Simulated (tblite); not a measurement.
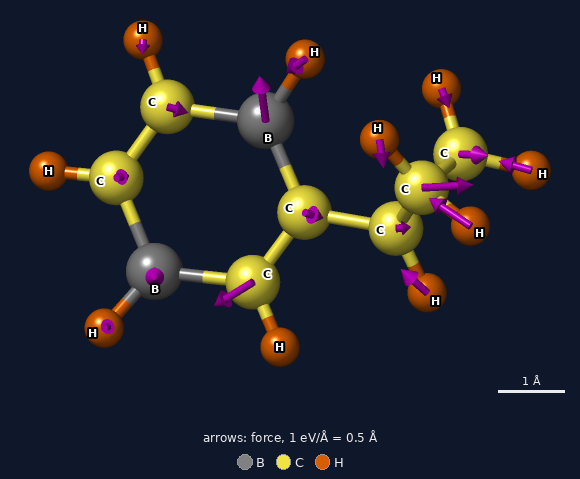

Starting geometry of C₇H₁₀B₂ with the computed forces as purple arrows. A ball-and-stick model, seen at a tilt.

The calculation used tblite, GFN2-xTB geometry optimisation, gas phase. 

> What follows when this structure is relaxed?

It isn't relaxed: the largest force vector, on a B atom, is 1.76 eV/Å. The final displacements have little in common with the starting forces (cosine between the two patterns 0.19). The energy falls by 12.7 kcal/mol in 97 geometry steps. The largest moves after the best rigid fit, 0.71 Å, are those of H atoms. By element the largest moves are H 0.71 Å, B 0.42 Å, C 0.28 Å. Near-neighbour distances that change, for instance: C–H 1.133 → 1.080 Å, B–H 1.219 → 1.173 Å, B–C 1.581 → 1.540 Å, C–C 1.528 → 1.489 Å. Bond angles that change, for instance: C–C–H 113.2° → 118.7°, C–B–H 116.2° → 121.6°, C–C–C 115.9° → 121.3°. Among other motions, torsion angles change about C–C by about 20°.

Time and hardware: the GFN2-xTB geometry optimisation behind this (19 atoms in its input) took 1.1 s of wall time on one thread of Arm Neoverse N1, with a peak memory of 0.18 GiB. The host was shared with other jobs, which can slow a run.
